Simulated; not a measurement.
Nudged elastic band, with input and output: WH3ClF2 (part 1 of 2)

WH3ClF2, computed with RKS PBE/def2-SVP.

The run did not end well. It belongs to a series of runs on one base structure; here: band between the two ends.

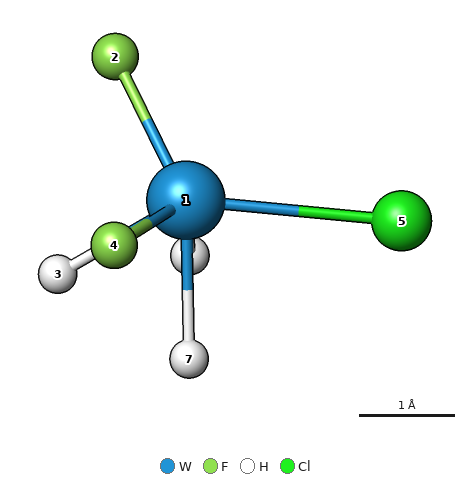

Fig. 1: The starting structure (ball-and-stick view, seen at a tilt; atoms are numbered from 1 in the order of the input). Sticks mark near contacts. Bond lengths as drawn: Cl–W 2.29 Å, F–W 1.88 Å and H–W 1.68 Å.

**The input**
```yaml
crystal:
  periodic: [false, false, false]
  atoms:
    - { symbol: W, position_ang: [-0.125024, 0.283365, 0.39977] }
    - { symbol: F, position_ang: [0.528075, -0.212937, 2.095833] }
    - { symbol: H, position_ang: [1.41856, -0.138468, -0.108459] }
    - { symbol: F, position_ang: [0.371035, 1.99812, -0.202933] }
    - { symbol: Cl, position_ang: [-2.267065, -0.361067, -0.072387] }
    - { symbol: H, position_ang: [0.213709, -1.32635, 0.043838] }
    - { symbol: H, position_ang: [0.13031, -0.112663, -1.216161] }
basis:
  gaussian: { orbitals: def2-SVP }
hamiltonian:
  xc: pbe
neb:
  order_check: false
  images: 5
  f_tol: 0.05
  max_iterations: 60
  final_atoms:
    - { symbol: W, position_ang: [-0.2069599, 0.2384075, -0.26356838] }
    - { symbol: F, position_ang: [0.59382257, 0.17643297, 2.16499487] }
    - { symbol: H, position_ang: [0.96107932, -0.49536274, 1.56517951] }
    - { symbol: F, position_ang: [0.88826774, 1.70716547, -0.25964785] }
    - { symbol: Cl, position_ang: [-2.10498074, -0.68002799, 0.49236152] }
    - { symbol: H, position_ang: [0.7077328, -1.04504347, -0.85363853] }
    - { symbol: H, position_ang: [-0.56936181, 0.22842828, -1.90618014] }
  initial_path:
    images:
      - { positions_ang: [[-0.125024, 0.283365, 0.39977], [0.528075, -0.212937, 2.095833], [1.41856, -0.138468, -0.108459], [0.371035, 1.99812, -0.202933], [-2.267065, -0.361067, -0.072387], [0.213709, -1.32635, 0.043838], [0.13031, -0.112663, -1.216161]] }
      - { positions_ang: [[-0.08325276, 0.18833787, 0.26656863], [0.66110234, -0.13392101, 2.00672821], [1.52219235, -0.08633898, 0.20585592], [0.24374762, 1.94812556, -0.14206519], [-2.30793168, -0.24608209, -0.04920255], [0.14601446, -1.45809326, 0.03563238], [0.08772767, -0.08202809, -1.3840164]] }
      - { positions_ang: [[-0.04148152, 0.09331075, 0.13336726], [0.79412968, -0.05490503, 1.91762342], [1.62582471, -0.03420996, 0.52017085], [0.11646023, 1.89813112, -0.08119737], [-2.34879836, -0.13109718, -0.02601811], [0.07831993, -1.58983651, 0.02742675], [0.04514533, -0.05139319, -1.5518718]] }
      - { positions_ang: [[0.00028971, -0.00171638, 0.00016589], [0.92715702, 0.02411096, 1.82851863], [1.72945706, 0.01791906, 0.83448577], [-0.01082715, 1.84813668, -0.02032956], [-2.38966505, -0.01611227, -0.00283366], [0.01062539, -1.72157977, 0.01922113], [0.002563, -0.02075828, -1.7197272]] }
      - { positions_ang: [[-0.06879349, 0.07832491, -0.08774553], [0.81604554, 0.07488496, 1.94067737], [1.47333115, -0.15317487, 1.07805035], [0.28887115, 1.80114628, -0.10010232], [-2.29477028, -0.23741751, 0.1622314], [0.24299453, -1.49606767, -0.27173209], [-0.1880786, 0.06230391, -1.78187818]] }
      - { positions_ang: [[-0.13787669, 0.1583662, -0.17565696], [0.70493405, 0.12565896, 2.05283612], [1.21720524, -0.3242688, 1.32161493], [0.58856945, 1.75415587, -0.17987508], [-2.19987551, -0.45872275, 0.32729646], [0.47536367, -1.27055557, -0.56268531], [-0.37872021, 0.14536609, -1.84402916]] }
      - { positions_ang: [[-0.2069599, 0.2384075, -0.26356838], [0.59382257, 0.17643297, 2.16499487], [0.96107932, -0.49536274, 1.56517951], [0.88826774, 1.70716547, -0.25964785], [-2.10498074, -0.68002799, 0.49236152], [0.7077328, -1.04504347, -0.85363853], [-0.56936181, 0.22842828, -1.90618014]] }
```

Run as:
```bash
dft run input.yaml --threads 2 --pin off --max-ram 3072MiB --backend cpu --events-out ev --progress --plain --runs-dir out
```

**Log**
```
Engine: dft, aarch64-unknown-linux-gnu
Functional definition: PBE
  parameter kappa = 0.804
  parameter beta = 0.06672455060314922
  exchange = pbe_x(kappa = kappa, mu = beta*pi^2/3)
  correlation = pbe_c(beta = beta)
972 factors; their error is unknown
mean field evaluation 1: about -19811.4529 eV, gradient 4.8e1 eV
mean field evaluation 2: about -19755.2343 eV, gradient 1.8e2 eV
mean field evaluation 4: about -19815.7429 eV, gradient 1.1e1 eV
mean field evaluation 8: about -19815.9999 eV, gradient 1.1e-1 eV
mean field evaluation 16: about -19815.9353 eV, gradient 1.9e-3 eV
mean field -19815.93527674 eV, -728.2221896968 hartree, gradient 6.2e-5 eV, S^2 0.000000; 0 other end points of the search recorded, 0 dependent functions left out
the calculation of the forces begins
reference -19815.93534026 eV, -728.2221920311 hartree; 26, 26 occupied and 67, 67 virtual orbitals, 972 factors
972 factors; their error is unknown
mean field evaluation 32: about -19814.2744 eV, gradient 5.5e-2 eV
mean field -19814.27437073 eV, -728.1611525269 hartree, gradient 2.2e-5 eV, S^2 0.000000; 0 other end points of the search recorded, 0 dependent functions left out
[... from here on the field's lines of each further geometry are left out, up to the last ...]
NEB iter   1: max|band force component| = 4.589e0 eV/Å  barrier→ = 4.7615 eV  barrier← = 3.1006 eV  Δτ_max = 0.1750 Å  (487 SCF iters)
NEB iter   2: max|band force component| = 1.945e0 eV/Å  barrier→ = 4.3283 eV  barrier← = 2.6674 eV  Δτ_max = 0.2000 Å  (242 SCF iters)
NEB iter   3: max|band force component| = 1.628e0 eV/Å  barrier→ = 3.2799 eV  barrier← = 1.6190 eV  Δτ_max = 0.2000 Å  (199 SCF iters)
NEB iter   4: max|band force component| = 2.776e0 eV/Å  barrier→ = 2.4958 eV  barrier← = 0.8349 eV  Δτ_max = 0.1025 Å  (196 SCF iters)
NEB iter   5: max|band force component| = 1.368e0 eV/Å  barrier→ = 2.4067 eV  barrier← = 0.7458 eV  Δτ_max = 0.2000 Å  (178 SCF iters)
NEB iter   6: max|band force component| = 1.681e0 eV/Å  barrier→ = 2.3138 eV  barrier← = 0.6529 eV  Δτ_max = 0.1011 Å  (180 SCF iters)
NEB iter   7: max|band force component| = 1.891e0 eV/Å  barrier→ = 2.2112 eV  barrier← = 0.5503 eV  Δτ_max = 0.0504 Å  (176 SCF iters)
NEB iter   8: max|band force component| = 1.726e0 eV/Å  barrier→ = 2.0394 eV  barrier← = 0.3785 eV  Δτ_max = 0.0500 Å  (164 SCF iters)
NEB iter   9: max|band force component| = 1.678e0 eV/Å  barrier→ = 1.8888 eV  barrier← = 0.2279 eV  Δτ_max = 0.1005 Å  (164 SCF iters)
NEB iter  10: max|band force component| = 1.524e0 eV/Å  barrier→ = 1.8376 eV  barrier← = 0.1767 eV  Δτ_max = 0.2000 Å  (178 SCF iters)
NEB iter  11: max|band force component| = 1.493e0 eV/Å  barrier→ = 1.8757 eV  barrier← = 0.2148 eV  Δτ_max = 0.1676 Å  (178 SCF iters)
NEB iter  12: max|band force component| = 5.047e-1 eV/Å  barrier→ = 1.7967 eV  barrier← = 0.1358 eV  Δτ_max = 0.2000 Å  (178 SCF iters)
NEB iter  13: max|band force component| = 2.496e0 eV/Å  barrier→ = 1.9059 eV  barrier← = 0.2450 eV  Δτ_max = 0.0979 Å  (181 SCF iters)
NEB iter  14: max|band force component| = 6.513e-1 eV/Å  barrier→ = 1.7859 eV  barrier← = 0.1249 eV  Δτ_max = 0.1895 Å  (172 SCF iters)
NEB iter  15: max|band force component| = 3.528e-1 eV/Å  barrier→ = 1.7959 eV  barrier← = 0.1350 eV  CI = image 5  Δτ_max = 0.1341 Å  (177 SCF iters)
NEB iter  16: max|band force component| = 3.754e-1 eV/Å  barrier→ = 1.8052 eV  barrier← = 0.1443 eV  CI = image 5  Δτ_max = 0.0668 Å  (175 SCF iters)
NEB iter  17: max|band force component| = 4.362e-1 eV/Å  barrier→ = 1.8385 eV  barrier← = 0.1776 eV  CI = image 5  Δτ_max = 0.0656 Å  (161 SCF iters)
NEB iter  18: max|band force component| = 5.918e-1 eV/Å  barrier→ = 1.9035 eV  barrier← = 0.2426 eV  CI = image 5  Δτ_max = 0.0669 Å  (163 SCF iters)
NEB iter  19: max|band force component| = 5.258e-1 eV/Å  barrier→ = 1.9381 eV  barrier← = 0.2772 eV  CI = image 5  Δτ_max = 0.1322 Å  (162 SCF iters)
NEB iter  20: max|band force component| = 4.965e-1 eV/Å  barrier→ = 1.9679 eV  barrier← = 0.3070 eV  CI = image 5  Δτ_max = 0.1324 Å  (178 SCF iters)
NEB iter  21: max|band force component| = 3.117e-1 eV/Å  barrier→ = 1.9353 eV  barrier← = 0.2744 eV  CI = image 5  Δτ_max = 0.1324 Å  (173 SCF iters)
NEB iter  22: max|band force component| = 3.521e-1 eV/Å  barrier→ = 1.8865 eV  barrier← = 0.2256 eV  CI = image 5  Δτ_max = 0.0662 Å  (179 SCF iters)
NEB iter  23: max|band force component| = 3.295e-1 eV/Å  barrier→ = 1.8721 eV  barrier← = 0.2112 eV  CI = image 5  Δτ_max = 0.0661 Å  (169 SCF iters)
NEB iter  24: max|band force component| = 2.729e-1 eV/Å  barrier→ = 1.8520 eV  barrier← = 0.1911 eV  CI = image 5  Δτ_max = 0.1297 Å  (162 SCF iters)
NEB iter  25: max|band force component| = 2.211e-1 eV/Å  barrier→ = 1.8133 eV  barrier← = 0.1524 eV  CI = image 5  Δτ_max = 0.1323 Å  (178 SCF iters)
NEB iter  26: max|band force component| = 3.187e-1 eV/Å  barrier→ = 1.7823 eV  barrier← = 0.1214 eV  CI = image 5  Δτ_max = 0.0666 Å  (184 SCF iters)
NEB iter  27: max|band force component| = 2.516e-1 eV/Å  barrier→ = 1.7735 eV  barrier← = 0.1126 eV  CI = image 5  Δτ_max = 0.0529 Å  (161 SCF iters)
NEB iter  28: max|band force component| = 1.248e-1 eV/Å  barrier→ = 1.7699 eV  barrier← = 0.1090 eV  CI = image 5  Δτ_max = 0.0656 Å  (160 SCF iters)
NEB iter  29: max|band force component| = 1.734e-1 eV/Å  barrier→ = 1.7699 eV  barrier← = 0.1090 eV  CI = image 5  Δτ_max = 0.0327 Å  (163 SCF iters)
NEB iter  30: max|band force component| = 1.117e-1 eV/Å  barrier→ = 1.7699 eV  barrier← = 0.1090 eV  CI = image 5  Δτ_max = 0.0649 Å  (164 SCF iters)
NEB iter  31: max|band force component| = 2.693e-1 eV/Å  barrier→ = 1.7699 eV  barrier← = 0.1089 eV  CI = image 5  Δτ_max = 0.0659 Å  (155 SCF iters)
NEB iter  32: max|band force component| = 1.019e-1 eV/Å  barrier→ = 1.7698 eV  barrier← = 0.1089 eV  CI = image 5  Δτ_max = 0.0557 Å  (167 SCF iters)
NEB iter  33: max|band force component| = 2.090e-1 eV/Å  barrier→ = 1.7698 eV  barrier← = 0.1089 eV  CI = image 5  Δτ_max = 0.0276 Å  (164 SCF iters)
NEB iter  34: max|band force component| = 8.662e-2 eV/Å  barrier→ = 1.7698 eV  barrier← = 0.1089 eV  CI = image 5  Δτ_max = 0.0550 Å  (153 SCF iters)
NEB iter  35: max|band force component| = 2.010e-1 eV/Å  barrier→ = 1.7698 eV  barrier← = 0.1089 eV  CI = image 5  Δτ_max = 0.0442 Å  (150 SCF iters)
NEB iter  36: max|band force component| = 1.918e-1 eV/Å  barrier→ = 1.7698 eV  barrier← = 0.1089 eV  CI = image 5  Δτ_max = 0.0418 Å  (147 SCF iters)
NEB iter  37: max|band force component| = 4.005e-1 eV/Å  barrier→ = 1.7698 eV  barrier← = 0.1089 eV  CI = image 5  Δτ_max = 0.0399 Å  (146 SCF iters)
NEB iter  38: max|band force component| = 1.781e-1 eV/Å  barrier→ = 1.7698 eV  barrier← = 0.1089 eV  CI = image 5  Δτ_max = 0.0553 Å  (146 SCF iters)
NEB iter  39: max|band force component| = 1.550e-1 eV/Å  barrier→ = 1.7698 eV  barrier← = 0.1089 eV  CI = image 5  Δτ_max = 0.1130 Å  (143 SCF iters)
NEB iter  40: max|band force component| = 2.529e-1 eV/Å  barrier→ = 1.7698 eV  barrier← = 0.1089 eV  CI = image 5  Δτ_max = 0.0553 Å  (158 SCF iters)
NEB iter  41: max|band force component| = 1.313e-1 eV/Å  barrier→ = 1.7698 eV  barrier← = 0.1089 eV  CI = image 5  Δτ_max = 0.1118 Å  (144 SCF iters)
NEB iter  42: max|band force component| = 2.406e-1 eV/Å  barrier→ = 1.7698 eV  barrier← = 0.1089 eV  CI = image 5  Δτ_max = 0.0942 Å  (154 SCF iters)
NEB iter  43: max|band force component| = 1.667e-1 eV/Å  barrier→ = 1.7698 eV  barrier← = 0.1089 eV  CI = image 5  Δτ_max = 0.1987 Å  (151 SCF iters)
NEB iter  44: max|band force component| = 5.534e-1 eV/Å  barrier→ = 1.7698 eV  barrier← = 0.1089 eV  CI = image 5  Δτ_max = 0.1088 Å  (167 SCF iters)
NEB iter  45: max|band force component| = 2.444e-1 eV/Å  barrier→ = 1.7698 eV  barrier← = 0.1089 eV  CI = image 5  Δτ_max = 0.2000 Å  (164 SCF iters)
NEB iter  46: max|band force component| = 3.082e-1 eV/Å  barrier→ = 1.7698 eV  barrier← = 0.1089 eV  CI = image 5  Δτ_max = 0.0991 Å  (163 SCF iters)
NEB iter  47: max|band force component| = 2.077e-1 eV/Å  barrier→ = 1.7698 eV  barrier← = 0.1089 eV  CI = image 5  Δτ_max = 0.1126 Å  (162 SCF iters)
NEB iter  48: max|band force component| = 2.585e-1 eV/Å  barrier→ = 1.7698 eV  barrier← = 0.1089 eV  CI = image 5  Δτ_max = 0.1804 Å  (155 SCF iters)
NEB iter  49: max|band force component| = 3.905e-1 eV/Å  barrier→ = 1.7698 eV  barrier← = 0.1089 eV  CI = image 5  Δτ_max = 0.0506 Å  (166 SCF iters)
NEB iter  50: max|band force component| = 3.641e-1 eV/Å  barrier→ = 1.7698 eV  barrier← = 0.1089 eV  CI = image 5  Δτ_max = 0.1983 Å  (142 SCF iters)
NEB iter  51: max|band force component| = 3.375e-1 eV/Å  barrier→ = 1.7698 eV  barrier← = 0.1089 eV  CI = image 5  Δτ_max = 0.1833 Å  (162 SCF iters)
NEB iter  52: max|band force component| = 2.912e-1 eV/Å  barrier→ = 1.7698 eV  barrier← = 0.1089 eV  CI = image 5  Δτ_max = 0.1085 Å  (163 SCF iters)
NEB iter  53: max|band force component| = 3.509e-1 eV/Å  barrier→ = 1.7698 eV  barrier← = 0.1089 eV  CI = image 5  Δτ_max = 0.1921 Å  (156 SCF iters)
NEB iter  54: max|band force component| = 2.612e-1 eV/Å  barrier→ = 1.7698 eV  barrier← = 0.1089 eV  CI = image 5  Δτ_max = 0.1569 Å  (167 SCF iters)
NEB iter  55: max|band force component| = 3.328e-1 eV/Å  barrier→ = 1.7698 eV  barrier← = 0.1089 eV  CI = image 5  Δτ_max = 0.1952 Å  (150 SCF iters)
NEB iter  56: max|band force component| = 1.392e-1 eV/Å  barrier→ = 1.7698 eV  barrier← = 0.1089 eV  CI = image 5  Δτ_max = 0.0716 Å  (170 SCF iters)
NEB iter  57: max|band force component| = 4.238e-1 eV/Å  barrier→ = 1.7698 eV  barrier← = 0.1089 eV  CI = image 5  Δτ_max = 0.1981 Å  (143 SCF iters)
NEB iter  58: max|band force component| = 2.701e-1 eV/Å  barrier→ = 1.7698 eV  barrier← = 0.1089 eV  CI = image 5  Δτ_max = 0.1644 Å  (166 SCF iters)
NEB iter  59: max|band force component| = 2.785e-1 eV/Å  barrier→ = 1.7698 eV  barrier← = 0.1089 eV  CI = image 5  Δτ_max = 0.1734 Å  (165 SCF iters)
the calculation of the forces begins
reference -19815.87069207 eV, -728.2198162540 hartree; 26, 26 occupied and 67, 67 virtual orbitals, 972 factors
these checks for a lower state are left out or cut short: starts, cluster_reference, orbital_swaps, neighbouring_geometries, increment
972 factors; their error is unknown
mean field -19814.16543365 eV, -728.1571491630 hartree, gradient 5.2e-5 eV, S^2 0.000000; 0 other end points of the search recorded, 0 dependent functions left out
the calculation of the forces begins
reference -19814.16549944 eV, -728.1571515807 hartree; 26, 26 occupied and 67, 67 virtual orbitals, 972 factors
NEB iter  60: max|band force component| = 3.023e-1 eV/Å  barrier→ = 1.7698 eV  barrier← = 0.1089 eV  CI = image 5  Δτ_max = 0.1125 Å  (163 SCF iters)
```

Time and hardware: the PBE/def2-SVP path search behind this (7 atoms in its input) lasted 10 min of wall time on 2 threads of Arm Neoverse V1, with a peak memory of 0.14 GiB. The host was shared, and the program was a development build.
